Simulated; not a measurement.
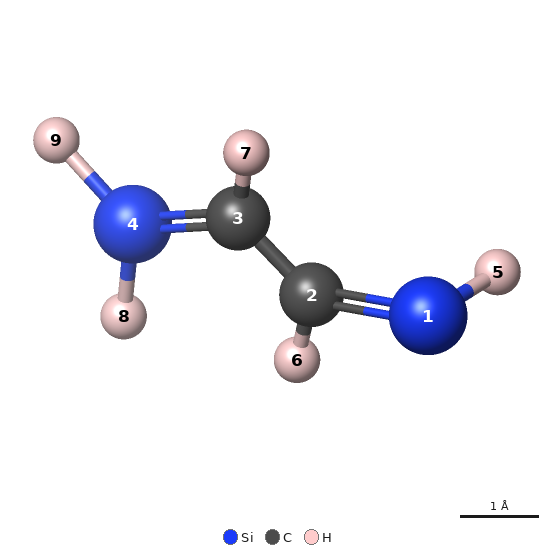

Atoms carry their numbers in the input. Charge +1, singlet. The geometry was computed by an optimisation with PBE0-D4/def2-TZVP. No frequency run is at hand to confirm it as a minimum.

Give these bond angles: C2–Si1–H5, Si1–C2–C3, Si1–C2–H6, C3–C2–H6, C2–C3–Si4, C2–C3–H7, Si4–C3–H7, C3–Si4–H8, C3–Si4–H9.

| angle | degrees |
| --- | --- |
| C2–Si1–H5 | 91.0 |
| Si1–C2–C3 | 130.3 |
| Si1–C2–H6 | 112.3 |
| C3–C2–H6 | 117.0 |
| C2–C3–Si4 | 118.7 |
| C2–C3–H7 | 120.8 |
| Si4–C3–H7 | 120.4 |
| C3–Si4–H8 | 118.0 |
| C3–Si4–H9 | 123.1 |

Timing: the PBE0-D4/def2-TZVP relaxation behind this (9 atoms in its input) took 45 s of wall time on 2 threads of Intel Xeon Platinum 8488C. The host was shared, so the time is rough. The program was a development build.
